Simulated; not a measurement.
## SiB5P5C (zincblende [110] superlattice): converging the G0W0 gap

Aim: see how the G0W0 gap of SiB5P5C (zincblende [110] superlattice) on PBEsol moves with empty bands and screening cutoff, and what each rung costs.

Main program and level: unnamed code; G0W0 on PBEsol, plane waves, PAW; PAW set soft_1.

## 1. The starting structure

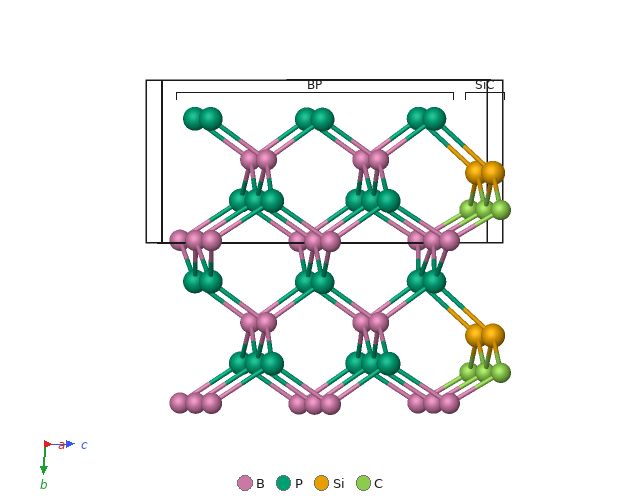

Start, viewed from the side, with the c axis across the page; boron pink, phosphorus teal, silicon orange, carbon green. 2×2×1 cells are drawn. Some periodic images of atoms are drawn too.

The cell holds 12 atoms: 5 B, 5 P, 1 Si and 1 C. Its edges and angles: a = 3.183 Å, b = 4.522 Å, c = 9.562 Å, α = 90.0°, β = 90.0°, γ = 90.0°. It derives from BP. Regions: BP, 10 atoms (5 B and 5 P); SiC, 2 atoms (1 Si and 1 C). The structure's axis is c.

The structure was relaxed with PBEsol. The runs that relaxed it are not among those shown.

## 2. 91 empty bands, screening to 44 eV

G0W0 replaces the xc potential by the self-energy, built once from these orbitals. Only a window of levels is corrected, while the sums run over the empty bands that the input names. This step takes PAW set soft_1 files.

Contents of input.yaml:

```yaml
crystal:
  lattice:
    - [3.1829956734, 0.0, 0.0]
    - [0.0, 4.5217385186, -1.02242e-05]
    - [0.0, -2.22828e-05, 9.5621316192]
  atoms:
    - { symbol: B, position: [0.0, -0.0155789712, 0.0676778026] }
    - { symbol: P, position: [0.5, 0.2368995253, 0.0886098141] }
    - { symbol: B, position: [0.5, 0.4890321854, 0.2521280509] }
    - { symbol: P, position: [0.0, 0.7405999875, 0.2459389857] }
    - { symbol: B, position: [0.0, -0.0092436591, 0.4166663968] }
    - { symbol: P, position: [0.5, 0.2410956395, 0.4166664879] }
    - { symbol: B, position: [0.5, 0.4890334896, 0.5812052292] }
    - { symbol: P, position: [0.0, 0.7406020135, 0.5873934486] }
    - { symbol: B, position: [0.0, -0.0155776985, 0.7656556285] }
    - { symbol: P, position: [0.5, 0.2369020601, 0.7447235272] }
    - { symbol: Si, position: [0.5, 0.5693225842, 0.9166674528] }
    - { symbol: C, position: [0.0, 0.7969128437, 0.9166671756] }
kpoints:
  mp_grid: { grid: [4, 4, 2] }
hamiltonian:
  xc: pbesol
  pseudopotentials: { kind: paw, paw: { folder: soft_1 }, xc_functional: pbe }
scf:
  occupations: { method: fixed }
gw:
  n_empty_bands: 91
  ecut_chi: 44
  qp_bands: [v4, c4]
  qp_kpoints: band_edges
  screening: { model: contour_deformation }
```

Launch:

```sh
$ dft run input.yaml --threads 4 --pin off --max-ram 17510MiB --backend cpu --events-out ev --progress --plain --runs-dir out
```

Numbers of over 12 decimals in the logs are rounded to 6 here.

Log:

```text
Warning: the atoms were moved onto the symmetric positions of the space group found under crystal.symmetry.tolerance 1.0e-5 (fractional; no operation is sought that the atoms, as they stand in a round, miss by more than twice it, and no atom is moved by as much as it), and the run uses the moved positions. Before a round's move an operation carried an atom to 1.50e-5 Å from where it should land, the largest such dist [...]
Engine: dft, aarch64-unknown-linux-gnu
Pseudopotentials: kind: paw
Pseudopotential: B, paw, valence charge 3, recommended cutoff 420 eV (normal), soft_1/B.paw
Pseudopotential: P, paw, valence charge 5, recommended cutoff 420 eV (normal), soft_1/P.paw
Pseudopotential: Si, paw, valence charge 4, recommended cutoff 420 eV (normal), soft_1/Si.paw
Pseudopotential: C, paw, valence charge 4, recommended cutoff 420 eV (normal), soft_1/C.paw
Functional definition: PBEsol
  exchange = pbesol_x
  correlation = pbesol_c
Crystal: 12 atoms, lattice volume = 137.625 Å³
Basis set: ecut = 420 eV, 2711 PW (Γ)
Bands: 36, of which v1, the nominal top of the filled ones, is band 24 counted from 1 (23 counted from 0)
Symmetry: 4 space group operations
Space group: Pmm2 (ITA 25), of the structure as read, at distance tolerance 5.2e-5 Å
k-points: 18 of 32 (time reversal used)
Non-local potential: B, projectors of the file, l = 0: 2, l = 1: 2, l = 2: 1
Non-local potential: P, projectors of the file, l = 0: 2, l = 1: 2, l = 2: 1
Non-local potential: Si, projectors of the file, l = 0: 2, l = 1: 2, l = 2: 1
Non-local potential: C, projectors of the file, l = 0: 2, l = 1: 2, l = 2: 1
PAW form: soft (Blöchl's): semilocal exchange-correlation on the pseudo side does not see the compensation charge
PAW frozen core: B, regenerated for the run's functional, and the local potential with it (the file was generated under x = pbe(κ = 0.804, μ = 0.219515), c = pbe(β = 0.066725))
PAW frozen core: P, regenerated for the run's functional, and the local potential with it (the file was generated under x = pbe(κ = 0.804, μ = 0.219515), c = pbe(β = 0.066725))
PAW frozen core: Si, regenerated for the run's functional, and the local potential with it (the file was generated under x = pbe(κ = 0.804, μ = 0.219515), c = pbe(β = 0.066725))
PAW frozen core: C, regenerated for the run's functional, and the local potential with it (the file was generated under x = pbe(κ = 0.804, μ = 0.219515), c = pbe(β = 0.066725))
PAW one-centre angular grid: B, 110 points (default); XC on 64 Gauss nodes
PAW one-centre angular grid: P, 110 points (default); XC on 64 Gauss nodes
PAW one-centre angular grid: Si, 110 points (default); XC on 64 Gauss nodes
PAW one-centre angular grid: C, 110 points (default); XC on 64 Gauss nodes
Initial density: superposition of atomic densities (chi_scale 0.1, normalization cell, long waves kept (reshape's long-wave potential 0.16 eV rms))
Initial wavefunctions: pseudopotential atomic-orbital guess
Functional: x = pbesol(κ = 0.804, μ = 0.123457), c = pbesol(β = 0.046)
SCF iter   1: F=—  HF=-5339.892591 eV  |F-HF|=—  |Δ(HF+E_count)|=         —  Δρ=9.10e-2  dr2=1.35e1  ethr=3.10e-3  ⟨swp⟩=5.8  Hψ=2818  notcnv=0  defer=164
preconditioner: auto → Resta (q_TF=auto, 2.289 Å⁻¹)  ε∞=4.9  [insulator: Δε(μ)=1.837 eV  Ē_g=11.104 eV  n_scr=22 (ndim 8)  ℏωp=21.9 eV  f_vac=0.000  ε∞_Penn≈4.9]
SCF iter   2: F=—  HF=-5336.244895 eV  |F-HF|=—  |Δ(HF+E_count)|=    3.65e0  Δρ=4.09e-2  dr2=2.28e0  ethr=3.10e-3  ⟨swp⟩=3.1  Hψ=1368  notcnv=0  defer=166
SCF iter   3: F=—  HF=-5335.498858 eV  |F-HF|=—  |Δ(HF+E_count)|=   7.46e-1  Δρ=9.90e-3  dr2=1.43e-1  ethr=3.10e-3  ⟨swp⟩=2.5  Hψ=936  notcnv=0  defer=172
SCF iter   4: F=—  HF=-5335.470055 eV  |F-HF|=—  |Δ(HF+E_count)|=   2.88e-2  Δρ=2.16e-3  dr2=6.94e-3  ethr=2.98e-4  ⟨swp⟩=2.8  Hψ=1104  notcnv=0  defer=179
SCF iter   5: F=—  HF=-5335.471142 eV  |F-HF|=—  |Δ(HF+E_count)|=   1.09e-3  Δρ=7.81e-4  dr2=6.06e-4  ethr=1.45e-5  ⟨swp⟩=3.2  Hψ=977  notcnv=0  defer=180
SCF iter   6: F=—  HF=-5335.471570 eV  |F-HF|=—  |Δ(HF+E_count)|=   4.28e-4  Δρ=1.09e-4  dr2=2.54e-5  ethr=1.26e-6  ⟨swp⟩=2.2  Hψ=969  notcnv=0  defer=180
SCF iter   7: F=—  HF=-5335.471575 eV  |F-HF|=—  |Δ(HF+E_count)|=   4.45e-6  Δρ=2.41e-5  dr2=8.37e-7  ethr=5.30e-8  ⟨swp⟩=2.3  Hψ=975  notcnv=0  defer=179
SCF iter   8: F=-5335.471575 eV  HF=-5335.471575 eV  |F-HF|=7.11e-9  |Δ(HF+E_count)|=   2.10e-7  Δρ=5.47e-6  dr2=4.86e-8  ethr=2.08e-10  ⟨swp⟩=15.1  Hψ=4010  notcnv=0
SCF 1 converged in 8 iterations: F = -5335.471575 eV  dr2 = 4.86e-8
  greatest PAW one-centre occupation: 0.766 electrons in one spin orbital (limit 2), on the P atom at site 9 (counted from 0), in its partial waves of l = 0
NSCF: frozen V_eff on 18 k-points
G₀W₀ screening: q 1/18
[... further progress lines ...]
SCF converged after 8 iterations
Free energy (F): -5335.471575 eV
Harris-Foulkes:  -5335.471575 eV  (|F-HF|=7.11e-9)
Internal energy: -5335.471575 eV  (E = F + TS)
E sigma→0 (E₀):  -5335.471575 eV
Fermi energy:    9.502528 eV
--- Per-component energies (eV) ---
  E_band       = 136.831757
  E_kinetic    = 733.962757
  E_local      = -410.780299  (includes V_loc(G=0)·N_el)
  E_nonlocal   = 246.461923
  E_hartree    = 120.421609
  E_xc         = -634.090002
  E_vxc        = -613.364959  (∫ρ·V_xc dr)
  E_paw        = -3684.734764  (= ΣΔE_a)
  E_vpaw       = -60.290294  (= ΣTr[D̂ρ^β])
  E_aug_tail   = 0.000083  (compensation charges beyond the density's cutoff)
  E_ewald      = -1707.069579
  E_core_change = 0.356696  (= ΣΔE_core)
  E_smearing   = -0.000000  (= −TS)
  E_closure    = 0.000000  (closes the sum)
  Σ components = -5335.471575   (vs F -5335.471575, Δ=0.00e0)
--- Band table (eV; the first three rows and the last of 18) ---
  k-point 0: bands = [... 20 lower, 8.6781, 9.3373, 9.4808, 9.5025, 10.6199, 10.8224, 11.9102, 12.0711, ... 8 higher]
  k-point 1: bands = [... 20 lower, 8.3014, 8.4473, 9.2783, 9.3105, 10.9921, 11.1317, 12.8411, 12.8721, ... 8 higher]
  k-point 2: bands = [... 20 lower, 8.2815, 8.3117, 8.4377, 8.5238, 10.6109, 11.7081, 12.2302, 12.3380, ... 8 higher]
  k-point 17: bands = [... 20 lower, 6.9289, 6.9592, 7.1752, 7.3299, 12.8450, 13.2510, 13.4387, 13.6436, ... 8 higher]
--- G₀W₀: contour deformation, 6 samples at zero and on the imaginary axis and 1 off it, 32 q-points, 91 empty bands' worth ---
  eigenvalues of the whole cell's RPA ε∞ on this k-mesh (on a slab, of 1 + 4πα/V) = 9.6788, 10.1437, 11.5725; static W/v taken at q = 0 is 0.093519
  gw.qp_kpoints: band_edges: 10 of 18 stored k-points solved, in 1 pass; an edge of the gap read off the rows below is read off those points alone
    valence top: of the k-points left out ik 8 came nearest to being solved in a further pass, in band 24 (counted from 1, as in the quasiparticle table): it holds the edge there only if its correction is more favourable than any solved in that band by at least 1.118 eV; those differ by 0.355 eV
    conduction bottom: of the k-points left out ik 14 came nearest to being solved in a further pass, in band 25 (counted from 1, as in the quasiparticle table): it holds the edge there only if its correction is more favourable than any solved in that band by at least 0.777 eV; those differ by 0.181 eV
    ik  band        ε_KS         Σx   Σc(E_QP)       V_xc       Z   E_QP_lin       E_QP  E_QP is
     0    21      8.6781   -16.8124     2.3624   -14.7354  0.7927     8.9628     8.9634  root
     0    22      9.3373   -16.6415     2.0247   -14.9780  0.7987     9.6978     9.6986  root
     0    23      9.4808   -16.6433     1.9829   -15.0560  0.7990     9.8755     9.8765  root
     0    24      9.5025   -16.8461     2.1424   -15.0682  0.7978     9.8662     9.8671  root
     0    25     10.6199    -7.1834    -3.7639   -11.7507  0.8108    11.4286    11.4234  root
     0    26     10.8224    -7.2866    -3.7905   -11.8978  0.8069    11.6486    11.6430  root
     0    27     11.9102    -7.2180    -4.0340   -12.1698  0.8034    12.8364    12.8280  root
     0    28     12.0711    -7.2264    -4.0839   -12.2361  0.8046    13.0054    12.9968  root
     1    21      8.3014   -16.4813     2.1258   -14.6314  0.7928     8.5767     8.5773  root
     1    22      8.4473   -16.2166     2.0483   -14.4219  0.7944     8.7004     8.7009  root
     1    23      9.2783   -17.1980     2.2792   -15.2666  0.7959     9.6253     9.6261  root
     1    24      9.3105   -16.6536     2.1569   -14.8480  0.7969     9.6610     9.6618  root
     1    25     10.9921    -7.2263    -3.9183   -11.9789  0.8075    11.8326    11.8264  root
     1    26     11.1317    -7.1446    -3.9037   -11.9002  0.8070    11.9901    11.9835  root
     1    27     12.8411    -7.6611    -4.0772   -12.7608  0.7971    13.8756    13.8636  root
     1    28     12.8721    -7.1585    -4.2380   -12.3539  0.7961    13.8403    13.8295  root
     2    21      8.2815   -17.3011     2.3824   -15.1813  0.7906     8.5435     8.5441  root
     2    22      8.3117   -16.8699     2.4720   -14.6471  0.7903     8.5603     8.5608  root
     2    23      8.4377   -16.4474     2.1358   -14.5525  0.7943     8.6782     8.6785  root
     2    24      8.5238   -16.9640     2.3898   -14.8380  0.7921     8.7871     8.7876  root
     2    25     10.6109    -7.6488    -3.6716   -12.1564  0.8078    11.4525    11.4469  root
     2    26     11.7081    -6.9961    -4.0245   -11.8979  0.8045    12.5929    12.5854  root
     2    27     12.2302    -7.5097    -3.9742   -12.4586  0.8028    13.2144    13.2049  root
     2    28     12.3380    -7.1744    -4.1351   -12.2642  0.8015    13.3024    13.2927  root
[...]
16    21      7.2618   -17.1619     2.8013   -14.5926  0.7843     7.4933     7.4937  root
    16    22      7.5904   -17.2428     2.6006   -14.8434  0.7880     7.7912     7.7916  root
    16    23      7.8997   -17.0612     2.5752   -14.7341  0.7883     8.1472     8.1478  root
    16    24      8.0633   -17.0109     2.4455   -14.7486  0.7905     8.2462     8.2465  root
    16    25     12.4733    -8.6136    -3.9997   -13.5976  0.7973    13.4682    13.4577  root
    16    26     13.3169    -8.6649    -4.1718   -13.8987  0.7968    14.3930    14.3789  root
    16    27     13.4476    -7.1489    -4.3165   -12.4592  0.7921    14.4548    14.4414  root
    16    28     13.7382    -7.0077    -4.3134   -12.4248  0.7934    14.8597    14.8419  root
```

Elapsed: 40 s, on 4 threads of Arm Neoverse V1, shared host; peak memory 0.7 GiB.

Reading the cycles: dr2 is the Hartree energy of the density residual (eV), the measure of convergence; HF is the Harris–Foulkes estimate of the energy, which meets the free energy F at convergence.

Numbers from this step:

```
bands summed                                 : 115
RPA ε∞ on this mesh (eigenvalues)            : 9.679, 10.14, 11.57
plane waves in the screening matrix          : 85
q-points in the mesh                         : 32
G0W0 gap on the mesh                         : 1.369 eV
k of the valence top                         : 0, 0, 0
k of the conduction bottom                   : -0.5, 0, -0.5
starting gap on the mesh                     : 0.9387 eV
Z at the valence top                         : 0.7990
Z at the conduction bottom                   : 0.8121
least direct G0W0 gap on the computed points : 1.547 eV
```

The gap on the mesh goes from 0.94 eV to 1.37 eV, a correction of +0.43 eV, though a band edge has moved to another state.

## 3. 360 empty bands, screening to 110 eV

Another rung: the empty bands reach about as high as the screening cutoff, so the two stay in balance.

Changes to input.yaml since step 2:

```diff
@@ -26,4 +26,4 @@
 gw:
-  n_empty_bands: 91
-  ecut_chi: 44
+  n_empty_bands: 360
+  ecut_chi: 110.0
   qp_bands: [v4, c4]
```

Log:

```text
[...]
Crystal: 12 atoms, lattice volume = 137.625 Å³
Basis set: ecut = 420 eV, 2711 PW (Γ)
Bands: 36, of which v1, the nominal top of the filled ones, is band 24 counted from 1 (23 counted from 0)
[... 1 set-up line as in the run before ...]
[...]
k-points: 18 of 32 (time reversal used)
[...]
SCF iter   1: F=—  HF=-5339.892591 eV  |F-HF|=—  |Δ(HF+E_count)|=         —  Δρ=9.10e-2  dr2=1.35e1  ethr=3.10e-3  ⟨swp⟩=5.8  Hψ=2818  notcnv=0  defer=164
[...]
SCF iter   8: F=-5335.471575 eV  HF=-5335.471575 eV  |F-HF|=7.11e-9  |Δ(HF+E_count)|=   2.10e-7  Δρ=5.47e-6  dr2=4.86e-8  ethr=2.08e-10  ⟨swp⟩=15.1  Hψ=4010  notcnv=0
SCF 1 converged in 8 iterations: F = -5335.471575 eV  dr2 = 4.86e-8
[...]
NSCF: frozen V_eff on 18 k-points
G₀W₀ screening: q 1/18
[... further progress lines ...]
SCF converged after 8 iterations
Free energy (F): -5335.471575 eV
[...]
Internal energy: -5335.471575 eV  (E = F + TS)
E sigma→0 (E₀):  -5335.471575 eV
Fermi energy:    9.502528 eV
[...]
--- Band table (eV; the first three rows and the last of 18) ---
  k-point 0: bands = [... 20 lower, 8.6781, 9.3373, 9.4808, 9.5025, 10.6199, 10.8224, 11.9102, 12.0711, ... 8 higher]
  k-point 1: bands = [... 20 lower, 8.3014, 8.4473, 9.2783, 9.3105, 10.9921, 11.1317, 12.8411, 12.8721, ... 8 higher]
  k-point 2: bands = [... 20 lower, 8.2815, 8.3117, 8.4377, 8.5238, 10.6109, 11.7081, 12.2302, 12.3380, ... 8 higher]
  k-point 17: bands = [... 20 lower, 6.9289, 6.9592, 7.1752, 7.3299, 12.8450, 13.2510, 13.4387, 13.6436, ... 8 higher]
[...]
0    21      8.6781   -16.8124     1.6580   -14.7354  0.7831     8.2576     8.2591  root
     0    22      9.3373   -16.6415     1.2939   -14.9780  0.7885     8.9669     8.9678  root
     0    23      9.4808   -16.6433     1.2411   -15.0560  0.7886     9.1339     9.1346  root
     0    24      9.5025   -16.8461     1.4033   -15.0682  0.7875     9.1270     9.1279  root
     0    25     10.6199    -7.1834    -4.2204   -11.7507  0.8044    10.9678    10.9669  root
     0    26     10.8224    -7.2866    -4.2810   -11.8978  0.8001    11.1534    11.1525  root
     0    27     11.9102    -7.2180    -4.5542   -12.1698  0.7962    12.3092    12.3078  root
     0    28     12.0711    -7.2264    -4.5944   -12.2361  0.7974    12.4879    12.4863  root
[...]
16    25     12.4733    -8.6136    -4.5691   -13.5976  0.7873    12.8899    12.8883  root
    16    26     13.3169    -8.6649    -4.7575   -13.8987  0.7875    13.7955    13.7931  root
    16    27     13.4476    -7.1489    -4.8720   -12.4592  0.7848    13.8882    13.8859  root
    16    28     13.7382    -7.0077    -4.9209   -12.4248  0.7852    14.2371    14.2343  root
```

It took 5.3 min on 4 threads; peak memory 2.3 GiB; 20 min of CPU time.

This step gave:

| Item | Value |
| --- | --- |
| bands summed | 384 |
| RPA ε∞ on this mesh (eigenvalues) | 9.336, 9.804, 11.15 |
| plane waves in the screening matrix | 367 |
| q-points in the mesh | 32 |
| G0W0 gap on the mesh | 1.648 eV |
| k of the valence top | 0, 0, 0 |
| k of the conduction bottom | -0.5, 0, -0.5 |
| starting gap on the mesh | 0.9387 eV |
| Z at the valence top | 0.7886 |
| Z at the conduction bottom | 0.8059 |
| least direct G0W0 gap on the computed points | 1.832 eV |

Against the run with 4×4×2 mesh, 91 empty bands, screening to 44 eV, PAW set soft_1 files, the gap moves by +0.28 eV.

## 4. Side by side

Times are wall times on 4 threads of Arm Neoverse V1, shared host, good to a factor of about two.

```csv
mesh,files,frequency,bands summed,cutoff (eV),start (eV),G0W0 (eV),time,host memory (GiB)
4×4×2,PAW set soft_1,contour deformation,115,44,0.939,1.369,40 s,0.70
4×4×2,PAW set soft_1,contour deformation,384,110,0.939,1.648,5.3 min,2.3
```

The parts of the quasiparticle energy at the two band edges (eV; QP = start + Σx + Σc − Vxc):

```csv
run,edge,start,Σx,Σc,Vxc,Z,QP
115 bands,valence top,9.48,-16.64,1.98,-15.06,0.80,9.88
115 bands,conduction bottom,10.44,-7.48,-3.65,-11.93,0.81,11.25
384 bands,valence top,9.48,-16.64,1.24,-15.06,0.79,9.13
384 bands,conduction bottom,10.44,-7.48,-4.11,-11.93,0.81,10.78
```

 Where G0W0 reorders the edges (115 bands and 384 bands), the two states listed lie further apart at the start than the starting gap.

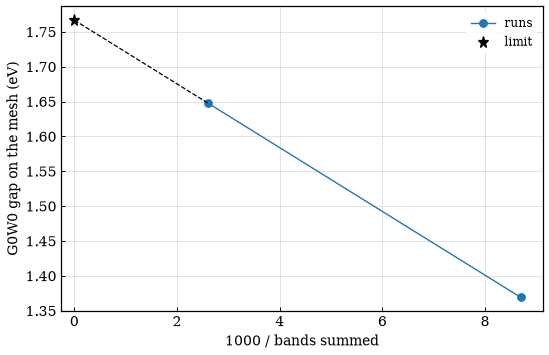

The gap against one over the number of bands; the dashed line carries the two highest rungs to the limit.

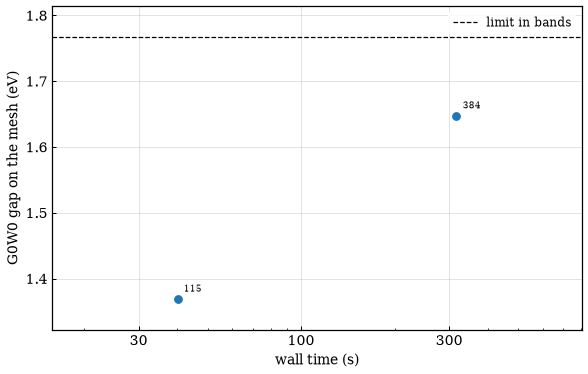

Result against wall time.

## 5. Outcome

```
115 bands, 44 eV                    : 1.369 eV
384 bands, 110 eV                   : 1.648 eV
estimated limit in bands and cutoff : 1.77 eV
mesh and start                      : 4×4×2, PBEsol
```

In words: A line in one over the bands through the two rungs gives 1.77 eV, +0.12 eV from the top rung; with two points alone it is an unchecked estimate. The rungs stand 0.40 eV (115 bands) and 0.12 eV (384 bands) from it. From 115 to 384 bands the gap moves by +0.28 eV while the time grows 7.9-fold. Σc changes by −0.74 eV at the valence top and −0.46 eV at the conduction bottom, so the levels themselves move more than the gap between them. The 4×4×2 mesh is coarse for this cell (its supercell is 13 Å along the shortest edge). The RPA ε∞ on it, from the PBEsol start, is 9.34, 9.80 and 11.15; such meshes misread the long-range screening, most where the gap is narrow.

[Paths, hosts, dates, memory and timing lines, banners, echoed tables and standing remarks are left out of the program output.]

[Logs are printed without paths, hosts, clocks, repeated set-up lines and the standing remarks that a program may print on its own settings, such as how far it seeks lower states.]

[Runs of the session that timed out or met a known fault of the program may be left out.]

[Cells called generated may have been cut or substituted from an entry of the Crystallography Open Database or the Materials Project.]

[Hosts, paths, dates, database ids (printed as entryN), source tags and the programs' standing remarks are cut or masked in the printed files.]
